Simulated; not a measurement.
GeBNH6O2: molecular dynamics (part 1 of 4)

The run: molecular dynamics of GeBNH6O2. Method and program: RKS BLYP/def2-SVP.

It belongs to a series of runs on one base structure; here: dynamics from the highest image of the converged band. Figures and captions count atoms from 1; the log counts them from 0 in places.

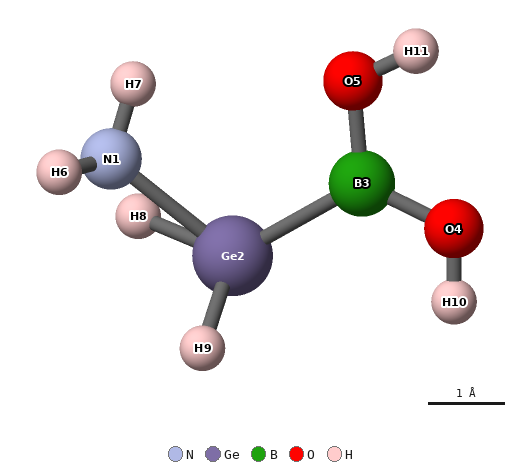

*The structure as given in the input (ball-and-stick view, seen at a tilt; atoms are numbered from 1 in the order of the input). Sticks mark near contacts.*

### Input
```yaml
crystal:
  periodic: [false, false, false]
  atoms:
    - { symbol: "N", position_ang: [-1.971346, -0.375565, 0.584314] }
    - { symbol: Ge, position_ang: [0.026974, -0.298477, 1.117388] }
    - { symbol: B, position_ang: [1.120901, 0.120725, -0.64617] }
    - { symbol: O, position_ang: [2.435793, 0.527922, -0.709522] }
    - { symbol: O, position_ang: [0.45618, -0.119367, -1.81999] }
    - { symbol: H, position_ang: [-2.601897, 0.412205, 0.792249] }
    - { symbol: H, position_ang: [-2.0979, -0.706715, -0.381606] }
    - { symbol: H, position_ang: [-1.217131, -1.337127, 1.464442] }
    - { symbol: H, position_ang: [0.055938, 0.966888, 2.057889] }
    - { symbol: H, position_ang: [2.834477, 0.69838, 0.162593] }
    - { symbol: H, position_ang: [1.023512, 0.05413, -2.601088] }
basis:
  gaussian: { orbitals: def2-SVP }
hamiltonian:
  xc: blyp
md:
  timestep: 0.5
  n_steps: 172
  ensemble: nve
  temperature: 300.0
  initial_velocities: maxwell_boltzmann
  seed: 5385
```

Hardware: 2 threads of Arm Neoverse N1, 16 GiB of memory available, shared host.

Run as:
```bash
dft run input.yaml --threads 2 --pin off --max-ram 3072MiB --backend cpu --events-out ev --progress --plain --runs-dir out
```

### What the program printed
```
Engine: dft, aarch64-unknown-linux-gnu
Functional definition: BLYP
  parameter beta = 0.0042
  parameter a = 0.04918
  parameter b = 0.132
  parameter c = 0.2533
  parameter d = 0.349
  exchange = b88_x(beta = beta)
  correlation = lyp_c(a = a, b = b, c = c, d = d)
1311 factors; their error is unknown
mean field evaluation 1: about -62847.0936 eV, gradient 9.7e1 eV
mean field evaluation 2: about -62751.8776 eV, gradient 2.0e2 eV
mean field evaluation 4: about -62862.0281 eV, gradient 3.3e1 eV
mean field evaluation 8: about -62864.8650 eV, gradient 7.5e-1 eV
mean field evaluation 16: about -62864.8030 eV, gradient 2.4e-3 eV
mean field -62864.80303177 eV, -2310.2389001235 hartree, gradient 6.4e-5 eV, S^2 0.000000; 0 other end points of the search recorded, 0 dependent functions left out
the calculation of the forces begins
reference -62864.80338618 eV, -2310.2389131479 hartree; 33, 33 occupied and 85, 85 virtual orbitals, 1311 factors
md step     0: t =     0.00 fs  T =   300.0 K  F+E_penalty+E_count = -62864.80303177 eV  E_kin = 0.349002 eV  conserved = -62864.45402977 eV  (32 SCF iters)
these checks for a lower state are left out or cut short: starts, cluster_reference, orbital_swaps, neighbouring_geometries, increment
1311 factors; their error is unknown
mean field -62864.79707319 eV, -2310.2386811497 hartree, gradient 9.9e-6 eV, S^2 0.000000; 0 other end points of the search recorded, 0 dependent functions left out
the calculation of the forces begins
reference -62864.79742794 eV, -2310.2386941865 hartree; 33, 33 occupied and 85, 85 virtual orbitals, 1311 factors
md step     1: t =     0.50 fs  T =   294.9 K  F+E_penalty+E_count = -62864.79707319 eV  E_kin = 0.343118 eV  conserved = -62864.45395482 eV  (33 SCF iters)
[... from here on the SCF iterations and repeated set-up lines of each step are left out, up to the last step ...]
md step     2: t =     1.00 fs  T =   281.2 K  F+E_penalty+E_count = -62864.78072695 eV  E_kin = 0.327090 eV  conserved = -62864.45363731 eV  (33 SCF iters)
md step     3: t =     1.50 fs  T =   263.0 K  F+E_penalty+E_count = -62864.75910218 eV  E_kin = 0.305908 eV  conserved = -62864.45319404 eV  (33 SCF iters)
md step     4: t =     2.00 fs  T =   246.1 K  F+E_penalty+E_count = -62864.73912625 eV  E_kin = 0.286287 eV  conserved = -62864.45283922 eV  (33 SCF iters)
md step     5: t =     2.50 fs  T =   235.1 K  F+E_penalty+E_count = -62864.72627783 eV  E_kin = 0.273519 eV  conserved = -62864.45275839 eV  (33 SCF iters)
md step     6: t =     3.00 fs  T =   231.1 K  F+E_penalty+E_count = -62864.72181885 eV  E_kin = 0.268846 eV  conserved = -62864.45297272 eV  (32 SCF iters)
md step     7: t =     3.50 fs  T =   231.4 K  F+E_penalty+E_count = -62864.72247485 eV  E_kin = 0.269149 eV  conserved = -62864.45332566 eV  (32 SCF iters)
md step     8: t =     4.00 fs  T =   231.4 K  F+E_penalty+E_count = -62864.72275381 eV  E_kin = 0.269150 eV  conserved = -62864.45360412 eV  (33 SCF iters)
md step     9: t =     4.50 fs  T =   227.4 K  F+E_penalty+E_count = -62864.71816687 eV  E_kin = 0.264491 eV  conserved = -62864.45367591 eV  (34 SCF iters)
md step    10: t =     5.00 fs  T =   218.2 K  F+E_penalty+E_count = -62864.70735317 eV  E_kin = 0.253825 eV  conserved = -62864.45352852 eV  (34 SCF iters)
md step    11: t =     5.50 fs  T =   205.6 K  F+E_penalty+E_count = -62864.69237906 eV  E_kin = 0.239143 eV  conserved = -62864.45323596 eV  (33 SCF iters)
md step    12: t =     6.00 fs  T =   193.2 K  F+E_penalty+E_count = -62864.67766398 eV  E_kin = 0.224762 eV  conserved = -62864.45290223 eV  (34 SCF iters)
md step    13: t =     6.50 fs  T =   185.5 K  F+E_penalty+E_count = -62864.66837895 eV  E_kin = 0.215760 eV  conserved = -62864.45261918 eV  (33 SCF iters)
md step    14: t =     7.00 fs  T =   186.1 K  F+E_penalty+E_count = -62864.66896983 eV  E_kin = 0.216522 eV  conserved = -62864.45244775 eV  (33 SCF iters)
md step    15: t =     7.50 fs  T =   197.5 K  F+E_penalty+E_count = -62864.68215222 eV  E_kin = 0.229740 eV  conserved = -62864.45241180 eV  (33 SCF iters)
md step    16: t =     8.00 fs  T =   220.1 K  F+E_penalty+E_count = -62864.70851843 eV  E_kin = 0.256022 eV  conserved = -62864.45249629 eV  (33 SCF iters)
md step    17: t =     8.50 fs  T =   252.8 K  F+E_penalty+E_count = -62864.74677292 eV  E_kin = 0.294118 eV  conserved = -62864.45265526 eV  (34 SCF iters)
md step    18: t =     9.00 fs  T =   293.7 K  F+E_penalty+E_count = -62864.79449369 eV  E_kin = 0.341671 eV  conserved = -62864.45282283 eV  (34 SCF iters)
md step    19: t =     9.50 fs  T =   340.7 K  F+E_penalty+E_count = -62864.84923954 eV  E_kin = 0.396310 eV  conserved = -62864.45292979 eV  (32 SCF iters)
md step    20: t =    10.00 fs  T =   392.6 K  F+E_penalty+E_count = -62864.90971678 eV  E_kin = 0.456779 eV  conserved = -62864.45293809 eV  (33 SCF iters)
md step    21: t =    10.50 fs  T =   450.0 K  F+E_penalty+E_count = -62864.97646110 eV  E_kin = 0.523559 eV  conserved = -62864.45290187 eV  (33 SCF iters)
md step    22: t =    11.00 fs  T =   514.1 K  F+E_penalty+E_count = -62865.05109368 eV  E_kin = 0.598039 eV  conserved = -62864.45305430 eV  (32 SCF iters)
md step    23: t =    11.50 fs  T =   583.8 K  F+E_penalty+E_count = -62865.13302944 eV  E_kin = 0.679211 eV  conserved = -62864.45381843 eV  (33 SCF iters)
md step    24: t =    12.00 fs  T =   651.7 K  F+E_penalty+E_count = -62865.21372480 eV  E_kin = 0.758158 eV  conserved = -62864.45556727 eV  (32 SCF iters)
md step    25: t =    12.50 fs  T =   700.1 K  F+E_penalty+E_count = -62865.27235455 eV  E_kin = 0.814405 eV  conserved = -62864.45794981 eV  (32 SCF iters)
md step    26: t =    13.00 fs  T =   707.8 K  F+E_penalty+E_count = -62865.28253521 eV  E_kin = 0.823433 eV  conserved = -62864.45910181 eV  (31 SCF iters)
md step    27: t =    13.50 fs  T =   673.2 K  F+E_penalty+E_count = -62865.23951088 eV  E_kin = 0.783170 eV  conserved = -62864.45634043 eV  (31 SCF iters)
md step    28: t =    14.00 fs  T =   639.2 K  F+E_penalty+E_count = -62865.19382642 eV  E_kin = 0.743586 eV  conserved = -62864.45024037 eV  (30 SCF iters)
md step    29: t =    14.50 fs  T =   677.5 K  F+E_penalty+E_count = -62865.23553388 eV  E_kin = 0.788116 eV  conserved = -62864.44741784 eV  (30 SCF iters)
md step    30: t =    15.00 fs  T =   817.1 K  F+E_penalty+E_count = -62865.40291334 eV  E_kin = 0.950545 eV  conserved = -62864.45236788 eV  (30 SCF iters)
md step    31: t =    15.50 fs  T =  1002.3 K  F+E_penalty+E_count = -62865.62573208 eV  E_kin = 1.165959 eV  conserved = -62864.45977321 eV  (30 SCF iters)
md step    32: t =    16.00 fs  T =  1145.2 K  F+E_penalty+E_count = -62865.79526845 eV  E_kin = 1.332210 eV  conserved = -62864.46305873 eV  (30 SCF iters)
md step    33: t =    16.50 fs  T =  1198.4 K  F+E_penalty+E_count = -62865.85605302 eV  E_kin = 1.394171 eV  conserved = -62864.46188241 eV  (30 SCF iters)
md step    34: t =    17.00 fs  T =  1167.9 K  F+E_penalty+E_count = -62865.81757269 eV  E_kin = 1.358630 eV  conserved = -62864.45894220 eV  (30 SCF iters)
md step    35: t =    17.50 fs  T =  1085.5 K  F+E_penalty+E_count = -62865.71894854 eV  E_kin = 1.262775 eV  conserved = -62864.45617392 eV  (31 SCF iters)
md step    36: t =    18.00 fs  T =   984.8 K  F+E_penalty+E_count = -62865.59990314 eV  E_kin = 1.145704 eV  conserved = -62864.45419941 eV  (31 SCF iters)
md step    37: t =    18.50 fs  T =   891.4 K  F+E_penalty+E_count = -62865.48991878 eV  E_kin = 1.036946 eV  conserved = -62864.45297286 eV  (32 SCF iters)
md step    38: t =    19.00 fs  T =   821.3 K  F+E_penalty+E_count = -62865.40778811 eV  E_kin = 0.955490 eV  conserved = -62864.45229785 eV  (31 SCF iters)
md step    39: t =    19.50 fs  T =   784.0 K  F+E_penalty+E_count = -62865.36406654 eV  E_kin = 0.912049 eV  conserved = -62864.45201761 eV  (31 SCF iters)
md step    40: t =    20.00 fs  T =   783.3 K  F+E_penalty+E_count = -62865.36330118 eV  E_kin = 0.911271 eV  conserved = -62864.45203062 eV  (33 SCF iters)
md step    41: t =    20.50 fs  T =   819.4 K  F+E_penalty+E_count = -62865.40552069 eV  E_kin = 0.953246 eV  conserved = -62864.45227465 eV  (31 SCF iters)
md step    42: t =    21.00 fs  T =   889.1 K  F+E_penalty+E_count = -62865.48704770 eV  E_kin = 1.034289 eV  conserved = -62864.45275849 eV  (31 SCF iters)
md step    43: t =    21.50 fs  T =   985.7 K  F+E_penalty+E_count = -62865.60029323 eV  E_kin = 1.146706 eV  conserved = -62864.45358674 eV  (32 SCF iters)
md step    44: t =    22.00 fs  T =  1098.0 K  F+E_penalty+E_count = -62865.73228180 eV  E_kin = 1.277359 eV  conserved = -62864.45492300 eV  (31 SCF iters)
md step    45: t =    22.50 fs  T =  1208.3 K  F+E_penalty+E_count = -62865.86250040 eV  E_kin = 1.405620 eV  conserved = -62864.45688010 eV  (30 SCF iters)
md step    46: t =    23.00 fs  T =  1291.5 K  F+E_penalty+E_count = -62865.96181344 eV  E_kin = 1.502512 eV  conserved = -62864.45930173 eV  (30 SCF iters)
md step    47: t =    23.50 fs  T =  1319.0 K  F+E_penalty+E_count = -62865.99582703 eV  E_kin = 1.534435 eV  conserved = -62864.46139221 eV  (29 SCF iters)
md step    48: t =    24.00 fs  T =  1269.1 K  F+E_penalty+E_count = -62865.93787785 eV  E_kin = 1.476425 eV  conserved = -62864.46145326 eV  (30 SCF iters)
md step    49: t =    24.50 fs  T =  1148.6 K  F+E_penalty+E_count = -62865.79400887 eV  E_kin = 1.336257 eV  conserved = -62864.45775204 eV  (30 SCF iters)
md step    50: t =    25.00 fs  T =  1008.6 K  F+E_penalty+E_count = -62865.62481131 eV  E_kin = 1.173391 eV  conserved = -62864.45142038 eV  (30 SCF iters)
md step    51: t =    25.50 fs  T =   925.5 K  F+E_penalty+E_count = -62865.52444322 eV  E_kin = 1.076657 eV  conserved = -62864.44778630 eV  (30 SCF iters)
md step    52: t =    26.00 fs  T =   941.3 K  F+E_penalty+E_count = -62865.54551230 eV  E_kin = 1.095022 eV  conserved = -62864.45049058 eV  (30 SCF iters)
md step    53: t =    26.50 fs  T =  1026.1 K  F+E_penalty+E_count = -62865.64986811 eV  E_kin = 1.193714 eV  conserved = -62864.45615376 eV  (30 SCF iters)
md step    54: t =    27.00 fs  T =  1111.6 K  F+E_penalty+E_count = -62865.75283775 eV  E_kin = 1.293190 eV  conserved = -62864.45964818 eV  (30 SCF iters)
md step    55: t =    27.50 fs  T =  1148.5 K  F+E_penalty+E_count = -62865.79590013 eV  E_kin = 1.336110 eV  conserved = -62864.45979031 eV  (31 SCF iters)
md step    56: t =    28.00 fs  T =  1127.0 K  F+E_penalty+E_count = -62865.76920904 eV  E_kin = 1.311120 eV  conserved = -62864.45808886 eV  (31 SCF iters)
md step    57: t =    28.50 fs  T =  1063.5 K  F+E_penalty+E_count = -62865.69325508 eV  E_kin = 1.237201 eV  conserved = -62864.45605423 eV  (31 SCF iters)
md step    58: t =    29.00 fs  T =   981.8 K  F+E_penalty+E_count = -62865.59658421 eV  E_kin = 1.142189 eV  conserved = -62864.45439514 eV  (31 SCF iters)
md step    59: t =    29.50 fs  T =   903.2 K  F+E_penalty+E_count = -62865.50393960 eV  E_kin = 1.050679 eV  conserved = -62864.45326028 eV  (32 SCF iters)
md step    60: t =    30.00 fs  T =   842.7 K  F+E_penalty+E_count = -62865.43289583 eV  E_kin = 0.980325 eV  conserved = -62864.45257098 eV  (31 SCF iters)
md step    61: t =    30.50 fs  T =   809.9 K  F+E_penalty+E_count = -62865.39436749 eV  E_kin = 0.942157 eV  conserved = -62864.45221066 eV  (31 SCF iters)
md step    62: t =    31.00 fs  T =   809.7 K  F+E_penalty+E_count = -62865.39402722 eV  E_kin = 0.941912 eV  conserved = -62864.45211544 eV  (33 SCF iters)
md step    63: t =    31.50 fs  T =   843.1 K  F+E_penalty+E_count = -62865.43311583 eV  E_kin = 0.980790 eV  conserved = -62864.45232555 eV  (32 SCF iters)
md step    64: t =    32.00 fs  T =   906.7 K  F+E_penalty+E_count = -62865.50782916 eV  E_kin = 1.054822 eV  conserved = -62864.45300681 eV  (31 SCF iters)
md step    65: t =    32.50 fs  T =   990.8 K  F+E_penalty+E_count = -62865.60701433 eV  E_kin = 1.152599 eV  conserved = -62864.45441483 eV  (32 SCF iters)
md step    66: t =    33.00 fs  T =  1076.3 K  F+E_penalty+E_count = -62865.70889198 eV  E_kin = 1.252159 eV  conserved = -62864.45673274 eV  (31 SCF iters)
md step    67: t =    33.50 fs  T =  1134.5 K  F+E_penalty+E_count = -62865.77952920 eV  E_kin = 1.319857 eV  conserved = -62864.45967173 eV  (30 SCF iters)
md step    68: t =    34.00 fs  T =  1132.4 K  F+E_penalty+E_count = -62865.77917212 eV  E_kin = 1.317338 eV  conserved = -62864.46183376 eV  (30 SCF iters)
md step    69: t =    34.50 fs  T =  1052.4 K  F+E_penalty+E_count = -62865.68490041 eV  E_kin = 1.224316 eV  conserved = -62864.46058468 eV  (30 SCF iters)
md step    70: t =    35.00 fs  T =   922.5 K  F+E_penalty+E_count = -62865.52767021 eV  E_kin = 1.073141 eV  conserved = -62864.45452880 eV  (30 SCF iters)
md step    71: t =    35.50 fs  T =   822.3 K  F+E_penalty+E_count = -62865.40473888 eV  E_kin = 0.956661 eV  conserved = -62864.44807801 eV  (31 SCF iters)
md step    72: t =    36.00 fs  T =   827.2 K  F+E_penalty+E_count = -62865.41094162 eV  E_kin = 0.962270 eV  conserved = -62864.44867190 eV  (31 SCF iters)
md step    73: t =    36.50 fs  T =   930.0 K  F+E_penalty+E_count = -62865.53745240 eV  E_kin = 1.081890 eV  conserved = -62864.45556250 eV  (30 SCF iters)
md step    74: t =    37.00 fs  T =  1049.2 K  F+E_penalty+E_count = -62865.68169525 eV  E_kin = 1.220592 eV  conserved = -62864.46110345 eV  (30 SCF iters)
md step    75: t =    37.50 fs  T =  1109.5 K  F+E_penalty+E_count = -62865.75251295 eV  E_kin = 1.290681 eV  conserved = -62864.46183230 eV  (30 SCF iters)
md step    76: t =    38.00 fs  T =  1089.1 K  F+E_penalty+E_count = -62865.72657326 eV  E_kin = 1.267013 eV  conserved = -62864.45956047 eV  (31 SCF iters)
md step    77: t =    38.50 fs  T =  1007.8 K  F+E_penalty+E_count = -62865.62910941 eV  E_kin = 1.172383 eV  conserved = -62864.45672599 eV  (31 SCF iters)
md step    78: t =    39.00 fs  T =   897.7 K  F+E_penalty+E_count = -62865.49881355 eV  E_kin = 1.044357 eV  conserved = -62864.45445656 eV  (31 SCF iters)
md step    79: t =    39.50 fs  T =   787.4 K  F+E_penalty+E_count = -62865.36893918 eV  E_kin = 0.916010 eV  conserved = -62864.45292930 eV  (31 SCF iters)
md step    80: t =    40.00 fs  T =   696.9 K  F+E_penalty+E_count = -62865.26275274 eV  E_kin = 0.810752 eV  conserved = -62864.45200107 eV  (32 SCF iters)
md step    81: t =    40.50 fs  T =   638.8 K  F+E_penalty+E_count = -62865.19464057 eV  E_kin = 0.743106 eV  conserved = -62864.45153454 eV  (31 SCF iters)
md step    82: t =    41.00 fs  T =   619.1 K  F+E_penalty+E_count = -62865.17172764 eV  E_kin = 0.720228 eV  conserved = -62864.45149998 eV  (31 SCF iters)
md step    83: t =    41.50 fs  T =   638.0 K  F+E_penalty+E_count = -62865.19418586 eV  E_kin = 0.742200 eV  conserved = -62864.45198575 eV  (31 SCF iters)
md step    84: t =    42.00 fs  T =   688.4 K  F+E_penalty+E_count = -62865.25396269 eV  E_kin = 0.800793 eV  conserved = -62864.45316973 eV  (33 SCF iters)
md step    85: t =    42.50 fs  T =   754.1 K  F+E_penalty+E_count = -62865.33244977 eV  E_kin = 0.877228 eV  conserved = -62864.45522191 eV  (32 SCF iters)
md step    86: t =    43.00 fs  T =   808.7 K  F+E_penalty+E_count = -62865.39880966 eV  E_kin = 0.940773 eV  conserved = -62864.45803685 eV  (31 SCF iters)
md step    87: t =    43.50 fs  T =   818.8 K  F+E_penalty+E_count = -62865.41325773 eV  E_kin = 0.952563 eV  conserved = -62864.46069469 eV  (32 SCF iters)
md step    88: t =    44.00 fs  T =   758.2 K  F+E_penalty+E_count = -62865.34297540 eV  E_kin = 0.881994 eV  conserved = -62864.46098119 eV  (32 SCF iters)
md step    89: t =    44.50 fs  T =   634.8 K  F+E_penalty+E_count = -62865.19510227 eV  E_kin = 0.738512 eV  conserved = -62864.45659053 eV  (32 SCF iters)
md step    90: t =    45.00 fs  T =   511.9 K  F+E_penalty+E_count = -62865.04491958 eV  E_kin = 0.595558 eV  conserved = -62864.44936153 eV  (32 SCF iters)
md step    91: t =    45.50 fs  T =   477.0 K  F+E_penalty+E_count = -62865.00152667 eV  E_kin = 0.554948 eV  conserved = -62864.44657841 eV  (31 SCF iters)
md step    92: t =    46.00 fs  T =   562.0 K  F+E_penalty+E_count = -62865.10535179 eV  E_kin = 0.653809 eV  conserved = -62864.45154246 eV  (31 SCF iters)
md step    93: t =    46.50 fs  T =   710.0 K  F+E_penalty+E_count = -62865.28420065 eV  E_kin = 0.825957 eV  conserved = -62864.45824378 eV  (31 SCF iters)
md step    94: t =    47.00 fs  T =   836.2 K  F+E_penalty+E_count = -62865.43384136 eV  E_kin = 0.972827 eV  conserved = -62864.46101418 eV  (31 SCF iters)
md step    95: t =    47.50 fs  T =   895.4 K  F+E_penalty+E_count = -62865.50174564 eV  E_kin = 1.041700 eV  conserved = -62864.46004601 eV  (32 SCF iters)
md step    96: t =    48.00 fs  T =   889.5 K  F+E_penalty+E_count = -62865.49244217 eV  E_kin = 1.034740 eV  conserved = -62864.45770231 eV  (31 SCF iters)
md step    97: t =    48.50 fs  T =   842.8 K  F+E_penalty+E_count = -62865.43589663 eV  E_kin = 0.980429 eV  conserved = -62864.45546737 eV  (32 SCF iters)
md step    98: t =    49.00 fs  T =   782.6 K  F+E_penalty+E_count = -62865.36415722 eV  E_kin = 0.910375 eV  conserved = -62864.45378218 eV  (32 SCF iters)
md step    99: t =    49.50 fs  T =   730.8 K  F+E_penalty+E_count = -62865.30280544 eV  E_kin = 0.850156 eV  conserved = -62864.45264940 eV  (32 SCF iters)
```

Run time: the BLYP/def2-SVP dynamics run behind this (11 atoms in its input) needed 11 min on 2 threads of Arm Neoverse N1. The machine was shared, and the program was a development build.
